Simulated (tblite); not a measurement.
# C$_{4}$H$_{6}$F$_{3}$N: geometry relaxation

C$_{4}$H$_{6}$F$_{3}$N, SMILES CC(C)=NC(F)(F)F, computed with GFN2-xTB geometry optimisation, gas phase (tblite 0.8.0).

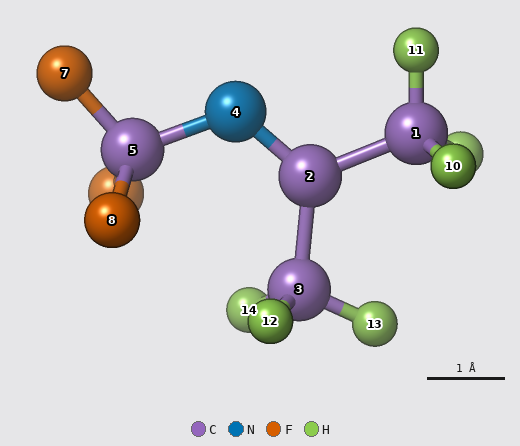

The structure as given in the input (ball-and-stick view, seen at a tilt; atoms are numbered from 1 in the order of the input). Bond lengths as drawn: C–C 1.50 Å, C–F 1.34 to 1.36 Å, C–H 1.09 to 1.11 Å and C–N 1.29 to 1.44 Å.

The input
```
{"job": {"xc": "GFN2-xTB", "basis": "xTB", "kind": "relax"}, "charge": 0, "multiplicity": 1}
C     -1.681100    -0.988300    -0.049700
C     -0.371800    -0.252300    -0.021600
C     -0.354800     1.159900    -0.523800
N      0.643400    -0.878700     0.469700
C      1.910600    -0.196700     0.546600
F      2.372500     0.086400    -0.699700
F      2.833700    -0.962900     1.153300
F      1.822400     0.965700     1.236200
H     -2.037600    -1.045100    -1.081000
H     -2.424200    -0.438300     0.556800
H     -1.590300    -2.000700     0.347300
H     -0.279800     1.853000     0.315500
H     -1.305700     1.375800    -1.041300
H      0.462100     1.321700    -1.230400
```

The first line tells a small driver script what to run in tblite; the rest is the geometry in Å.

Machine: 1 CPU thread, shared host.

Command:
```bash
OMP_NUM_THREADS=1 python <driver script> task.json out
```

Log
```
step      E/eV     max force
  0    -782.33825    1.574
  1    -782.41020    0.612
  2    -782.43274    0.825
  3    -782.44352    0.262
  4    -782.45072    0.240
  5    -782.45434    0.212
  6    -782.45821    0.227
  7    -782.46069    0.162
  8    -782.46223    0.088
  9    -782.46333    0.086
 10    -782.46466    0.107
 11    -782.46624    0.128
 12    -782.46773    0.102
 13    -782.46885    0.096
 14    -782.46984    0.087
 15    -782.47098    0.099
 16    -782.47211    0.105
 17    -782.47282    0.068
 18    -782.47312    0.036
 19    -782.47325    0.027
 20    -782.47334    0.032
 21    -782.47342    0.028
 22    -782.47349    0.021
 23    -782.47355    0.021
 24    -782.47359    0.015
 25    -782.47362    0.010
 26    -782.47363    0.009
 27    -782.47364    0.008
 28    -782.47364    0.008
 29    -782.47365    0.009
 30    -782.47366    0.009
 31    -782.47367    0.008
 32    -782.47368    0.010
 33    -782.47369    0.010
 34    -782.47371    0.015
 35    -782.47373    0.019
 36    -782.47377    0.019
 37    -782.47382    0.019
 38    -782.47387    0.017
 39    -782.47391    0.012
 40    -782.47393    0.011
 41    -782.47395    0.009
 42    -782.47396    0.008
 43    -782.47397    0.008
 44    -782.47398    0.013
 45    -782.47401    0.016
 46    -782.47403    0.014
 47    -782.47405    0.009
 48    -782.47407    0.008
 49    -782.47408    0.007
 50    -782.47408    0.006
 51    -782.47408    0.004
 52    -782.47409    0.004
 53    -782.47409    0.004
 54    -782.47409    0.004
 55    -782.47409    0.003
```

Trajectory as extended XYZ (Å, eV, eV/Å), 12 frames, from step=0 to step=55
```
14
Properties=species:S:1:pos:R:3:forces:R:3 step=0 energy=-782.33825
C    -1.6811   -0.9883   -0.0497    0.0630   0.2140   0.1620
C    -0.3718   -0.2523   -0.0216    0.5920  -0.6790   0.5830
C    -0.3548    1.1599   -0.5238   -0.8280  -0.1510  -0.3900
N     0.6434   -0.8787    0.4697    0.2480   1.1520  -0.2430
C     1.9106   -0.1967    0.5466   -1.2950  -0.8680  -0.2190
F     2.3725    0.0864   -0.6997    0.2570   0.0810   0.5640
F     2.8337   -0.9629    1.1533   -0.5050   0.5130  -0.3440
F     1.8224    0.9657    1.2362    0.4320  -0.3100  -0.2190
H    -2.0376   -1.0451   -1.0810   -0.0080   0.0860   0.1580
H    -2.4242   -0.4383    0.5568    0.3580  -0.1810  -0.3670
H    -1.5903   -2.0007    0.3473    0.1560   0.2230  -0.0410
H    -0.2798    1.8530    0.3155    0.1940  -0.0630  -0.0920
H    -1.3057    1.3758   -1.0413    0.3900  -0.0730   0.1840
H     0.4621    1.3217   -1.2304   -0.0540   0.0550   0.2630
14
Properties=species:S:1:pos:R:3:forces:R:3 step=5 energy=-782.45434
C    -1.6660   -0.9867   -0.0460   -0.0770  -0.0270   0.0210
C    -0.3747   -0.2556   -0.0101   -0.0610  -0.0110  -0.0400
C    -0.3808    1.1447   -0.5289   -0.0970   0.0600  -0.0590
N     0.6408   -0.8542    0.4693    0.1840   0.1000   0.0070
C     1.8720   -0.2100    0.5343   -0.0130  -0.0370   0.0200
F     2.3953    0.0941   -0.6772    0.0250   0.0280  -0.0370
F     2.7951   -0.9553    1.1390   -0.0870  -0.1890   0.0410
F     1.8504    0.9545    1.2263    0.0280   0.0900   0.0130
H    -2.0331   -1.0347   -1.0685    0.0190   0.0100  -0.0650
H    -2.4043   -0.4400    0.5377   -0.0090   0.0460   0.0230
H    -1.5725   -1.9914    0.3493    0.1160  -0.0310   0.0380
H    -0.2662    1.8398    0.3019    0.0030   0.0140   0.0580
H    -1.3090    1.3722   -1.0433   -0.0540  -0.0220  -0.0080
H     0.4524    1.3220   -1.2060    0.0230  -0.0310  -0.0130
14
Properties=species:S:1:pos:R:3:forces:R:3 step=10 energy=-782.46466
C    -1.6670   -0.9902   -0.0444    0.0390   0.0250  -0.0100
C    -0.3802   -0.2495   -0.0156   -0.0330   0.0580  -0.0070
C    -0.3946    1.1500   -0.5336    0.0020   0.0270  -0.0080
N     0.6438   -0.8328    0.4628   -0.0750  -0.0760   0.0120
C     1.8760   -0.2065    0.5351   -0.0160   0.0030  -0.0060
F     2.4100    0.0980   -0.6722    0.0780  -0.0240  -0.0070
F     2.7653   -0.9910    1.1435    0.0150   0.0100   0.0130
F     1.8715    0.9614    1.2261    0.0740  -0.0300   0.0440
H    -2.0273   -1.0357   -1.0724    0.0010  -0.0480   0.0540
H    -2.4030   -0.4358    0.5394    0.0180  -0.0680  -0.0190
H    -1.5462   -1.9919    0.3565   -0.0090   0.0410  -0.0110
H    -0.2701    1.8373    0.3052   -0.0470   0.0160  -0.0370
H    -1.3255    1.3707   -1.0469    0.0070   0.0330   0.0090
H     0.4467    1.3156   -1.2058   -0.0530   0.0320  -0.0280
14
Properties=species:S:1:pos:R:3:forces:R:3 step=15 energy=-782.47098
C    -1.6610   -0.9884   -0.0447   -0.0110  -0.0360   0.0120
C    -0.3853   -0.2323   -0.0208    0.0430  -0.0230   0.0010
C    -0.4075    1.1653   -0.5414   -0.0170  -0.0090   0.0020
N     0.6378   -0.8189    0.4565    0.0370   0.0890  -0.0240
C     1.8809   -0.2120    0.5375    0.0470  -0.0200   0.0210
F     2.4406    0.0861   -0.6623   -0.0510  -0.0390   0.0430
F     2.7466   -1.0201    1.1520    0.0280  -0.0280  -0.0030
F     1.9096    0.9502    1.2390   -0.0510  -0.0360  -0.0230
H    -2.0260   -1.0573   -1.0669   -0.0130   0.0070  -0.0340
H    -2.4055   -0.4534    0.5407   -0.0410   0.0280   0.0070
H    -1.5238   -1.9834    0.3618    0.0280  -0.0490   0.0280
H    -0.2918    1.8514    0.2983    0.0360   0.0460  -0.0330
H    -1.3413    1.3845   -1.0486   -0.0290   0.0030  -0.0160
H     0.4259    1.3278   -1.2233   -0.0060   0.0640   0.0160
14
Properties=species:S:1:pos:R:3:forces:R:3 step=20 energy=-782.47334
C    -1.6588   -0.9919   -0.0431    0.0070   0.0070  -0.0010
C    -0.3856   -0.2255   -0.0239   -0.0030   0.0040   0.0050
C    -0.4160    1.1730   -0.5455    0.0020   0.0090  -0.0020
N     0.6385   -0.8091    0.4535   -0.0040  -0.0300   0.0110
C     1.8870   -0.2180    0.5416   -0.0160  -0.0060  -0.0050
F     2.4491    0.0747   -0.6557    0.0010   0.0000  -0.0140
F     2.7451   -1.0361    1.1557   -0.0130   0.0000   0.0000
F     1.9184    0.9416    1.2443   -0.0050   0.0030   0.0070
H    -2.0259   -1.0659   -1.0657    0.0150  -0.0030   0.0050
H    -2.4097   -0.4594    0.5395    0.0130  -0.0020  -0.0060
H    -1.5107   -1.9855    0.3678    0.0080   0.0120   0.0000
H    -0.2949    1.8657    0.2882    0.0020   0.0120   0.0030
H    -1.3522    1.3902   -1.0510   -0.0080  -0.0150   0.0060
H     0.4149    1.3458   -1.2280    0.0030   0.0090  -0.0090
14
Properties=species:S:1:pos:R:3:forces:R:3 step=25 energy=-782.47362
C    -1.6565   -0.9908   -0.0430   -0.0020   0.0010  -0.0020
C    -0.3846   -0.2235   -0.0233   -0.0020   0.0010   0.0000
C    -0.4159    1.1754   -0.5455    0.0000  -0.0060   0.0040
N     0.6373   -0.8111    0.4537   -0.0020   0.0070  -0.0030
C     1.8854   -0.2203    0.5416    0.0040  -0.0010   0.0010
F     2.4477    0.0725   -0.6561   -0.0030   0.0000   0.0020
F     2.7421   -1.0392    1.1560    0.0070   0.0000   0.0010
F     1.9169    0.9394    1.2449   -0.0010  -0.0040  -0.0030
H    -2.0216   -1.0679   -1.0657    0.0050   0.0000  -0.0060
H    -2.4082   -0.4594    0.5385   -0.0030   0.0050  -0.0020
H    -1.5061   -1.9833    0.3693    0.0050   0.0040   0.0040
H    -0.2949    1.8707    0.2866   -0.0030  -0.0050  -0.0040
H    -1.3551    1.3864   -1.0487    0.0050   0.0020   0.0070
H     0.4128    1.3507   -1.2306   -0.0090  -0.0050   0.0020
14
Properties=species:S:1:pos:R:3:forces:R:3 step=30 energy=-782.47366
C    -1.6565   -0.9903   -0.0433    0.0020  -0.0010   0.0010
C    -0.3847   -0.2234   -0.0230    0.0060  -0.0020   0.0030
C    -0.4164    1.1751   -0.5449   -0.0010   0.0040  -0.0010
N     0.6371   -0.8113    0.4537    0.0040   0.0000   0.0020
C     1.8855   -0.2210    0.5418    0.0010   0.0020  -0.0020
F     2.4471    0.0720   -0.6561    0.0000   0.0000   0.0000
F     2.7431   -1.0393    1.1560   -0.0040   0.0010  -0.0020
F     1.9165    0.9387    1.2449    0.0010  -0.0010   0.0010
H    -2.0195   -1.0683   -1.0667    0.0010  -0.0030  -0.0010
H    -2.4087   -0.4581    0.5369   -0.0040   0.0010  -0.0050
H    -1.5047   -1.9817    0.3705   -0.0060  -0.0030   0.0020
H    -0.2951    1.8706    0.2864    0.0040   0.0020   0.0060
H    -1.3556    1.3864   -1.0471   -0.0090   0.0010  -0.0010
H     0.4110    1.3500   -1.2312    0.0040  -0.0010  -0.0040
14
Properties=species:S:1:pos:R:3:forces:R:3 step=35 energy=-782.47373
C    -1.6558   -0.9900   -0.0436   -0.0060  -0.0010  -0.0010
C    -0.3839   -0.2231   -0.0216   -0.0140   0.0020  -0.0050
C    -0.4176    1.1757   -0.5438    0.0030  -0.0060   0.0040
N     0.6380   -0.8113    0.4545   -0.0070   0.0000  -0.0020
C     1.8864   -0.2212    0.5417   -0.0040   0.0000   0.0010
F     2.4467    0.0714   -0.6567    0.0030   0.0060  -0.0030
F     2.7442   -1.0396    1.1549    0.0030  -0.0040   0.0020
F     1.9174    0.9380    1.2453    0.0060   0.0070   0.0000
H    -2.0142   -1.0714   -1.0686    0.0060  -0.0080   0.0010
H    -2.4115   -0.4551    0.5296    0.0030  -0.0020   0.0000
H    -1.5062   -1.9801    0.3744   -0.0070   0.0020   0.0010
H    -0.2930    1.8707    0.2880    0.0050  -0.0010  -0.0110
H    -1.3593    1.3873   -1.0429    0.0160  -0.0030   0.0100
H     0.4081    1.3483   -1.2333   -0.0080   0.0080   0.0050
14
Properties=species:S:1:pos:R:3:forces:R:3 step=40 energy=-782.47393
C    -1.6556   -0.9903   -0.0452   -0.0010   0.0000  -0.0030
C    -0.3844   -0.2228   -0.0180    0.0080  -0.0040  -0.0010
C    -0.4195    1.1760   -0.5390    0.0010   0.0030  -0.0010
N     0.6386   -0.8105    0.4563    0.0020  -0.0030   0.0000
C     1.8879   -0.2213    0.5411   -0.0010   0.0010   0.0020
F     2.4460    0.0719   -0.6585   -0.0070   0.0010   0.0070
F     2.7464   -1.0414    1.1517   -0.0040   0.0020  -0.0040
F     1.9229    0.9374    1.2457    0.0000   0.0000  -0.0040
H    -1.9959   -1.0859   -1.0750   -0.0050  -0.0090  -0.0050
H    -2.4199   -0.4466    0.5073   -0.0050  -0.0010   0.0040
H    -1.5149   -1.9754    0.3873    0.0060   0.0030   0.0040
H    -0.2830    1.8720    0.2895    0.0070   0.0020   0.0060
H    -1.3662    1.3888   -1.0263   -0.0070   0.0080  -0.0040
H     0.3970    1.3476   -1.2391    0.0070  -0.0010   0.0000
14
Properties=species:S:1:pos:R:3:forces:R:3 step=45 energy=-782.47401
C    -1.6560   -0.9906   -0.0464   -0.0010  -0.0030   0.0030
C    -0.3843   -0.2230   -0.0182   -0.0150   0.0040  -0.0030
C    -0.4192    1.1766   -0.5380    0.0020  -0.0010   0.0000
N     0.6384   -0.8108    0.4568   -0.0060   0.0000  -0.0020
C     1.8874   -0.2210    0.5411   -0.0060   0.0000  -0.0020
F     2.4437    0.0734   -0.6587    0.0040  -0.0020  -0.0090
F     2.7464   -1.0412    1.1504    0.0030   0.0000   0.0010
F     1.9232    0.9378    1.2450   -0.0040   0.0030   0.0090
H    -1.9935   -1.0926   -1.0770    0.0020   0.0010   0.0110
H    -2.4226   -0.4456    0.5024    0.0060  -0.0020  -0.0080
H    -1.5156   -1.9734    0.3916    0.0050   0.0000   0.0000
H    -0.2779    1.8715    0.2911    0.0000  -0.0030  -0.0040
H    -1.3673    1.3918   -1.0226    0.0140   0.0030   0.0050
H     0.3966    1.3467   -1.2397   -0.0040   0.0010   0.0000
14
Properties=species:S:1:pos:R:3:forces:R:3 step=50 energy=-782.47408
C    -1.6558   -0.9917   -0.0472    0.0010   0.0000   0.0020
C    -0.3857   -0.2222   -0.0181    0.0040  -0.0010   0.0020
C    -0.4188    1.1778   -0.5360    0.0000   0.0000   0.0000
N     0.6370   -0.8103    0.4570    0.0020   0.0000  -0.0020
C     1.8861   -0.2209    0.5406    0.0010   0.0000  -0.0010
F     2.4411    0.0739   -0.6602    0.0000   0.0030   0.0030
F     2.7462   -1.0415    1.1479   -0.0030  -0.0010  -0.0010
F     1.9232    0.9372    1.2462   -0.0030  -0.0020  -0.0020
H    -1.9867   -1.1036   -1.0786    0.0020   0.0000  -0.0020
H    -2.4269   -0.4432    0.4909   -0.0040   0.0010   0.0040
H    -1.5151   -1.9703    0.3997    0.0000  -0.0030   0.0010
H    -0.2700    1.8712    0.2927    0.0010   0.0010   0.0010
H    -1.3684    1.3973   -1.0148   -0.0010   0.0030  -0.0030
H     0.3933    1.3459   -1.2424    0.0010  -0.0010  -0.0020
14
Properties=species:S:1:pos:R:3:forces:R:3 step=55 energy=-782.47409
C    -1.6560   -0.9918   -0.0467   -0.0010   0.0000   0.0000
C    -0.3858   -0.2222   -0.0180   -0.0020   0.0000  -0.0010
C    -0.4185    1.1779   -0.5362    0.0000   0.0000   0.0000
N     0.6369   -0.8106    0.4565    0.0000   0.0000  -0.0010
C     1.8859   -0.2208    0.5403    0.0000   0.0000   0.0000
F     2.4410    0.0749   -0.6599    0.0020   0.0000   0.0000
F     2.7458   -1.0416    1.1476    0.0010   0.0000  -0.0010
F     1.9220    0.9369    1.2462    0.0000   0.0000   0.0030
H    -1.9864   -1.1039   -1.0783    0.0000   0.0010   0.0010
H    -2.4274   -0.4436    0.4915    0.0010  -0.0020  -0.0010
H    -1.5149   -1.9706    0.4000    0.0000   0.0020   0.0000
H    -0.2693    1.8709    0.2928    0.0010   0.0010  -0.0010
H    -1.3677    1.3986   -1.0153    0.0000  -0.0010   0.0010
H     0.3937    1.3454   -1.2426    0.0000  -0.0010   0.0000
```

Key numbers

```tsv
quantity	value
outcome	converged
total energy	−782.4741 eV
peak memory	0.18 GiB
```

Timing: the GFN2-xTB geometry optimisation behind this (14 atoms in its input) needed 0.19 s on one thread of Intel Xeon 6975P-C. The machine was shared with other jobs, which can slow a run.
